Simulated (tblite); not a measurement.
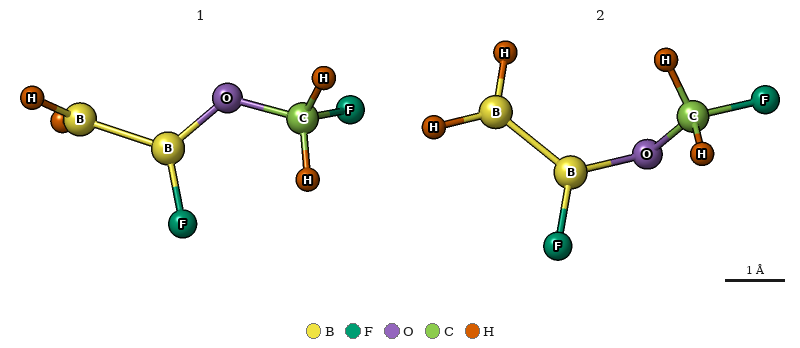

Two geometries of CH4B2F2O, drawn at one scale. One is the start of a relaxation, the other its converged end. A ball-and-stick model, seen at a tilt.

All numbers below come from GFN2-xTB geometry optimisation, gas phase (tblite 0.8.0). 

> Which one is relaxed?

Structure 1 is the relaxed one. After 104 geometry steps the energy has fallen by 138.4 kJ/mol. An H atom moves most after the best rigid fit: 1.59 Å. By element the largest moves are H 1.59 Å, O 1.32 Å, F 0.65 Å, B 0.42 Å, C 0.30 Å. Some distances before and after: B–O 1.471 → 1.349 Å, B–F 1.451 → 1.349 Å, C–H 1.118 → 1.099 Å, B–H 1.187 → 1.168 Å. Among the angles between lasting bonds that change: B–O–C 109.1° → 125.2°, F–B–O 120.3° → 116.3°, H–B–H 119.9° → 116.3°. Groups turn about B–B by about 95°, B–O by about 90°, C–O by about 75°. The run took 0.39 s on 1 thread of Intel(R) Xeon(R) 6975P-C, on a shared host.
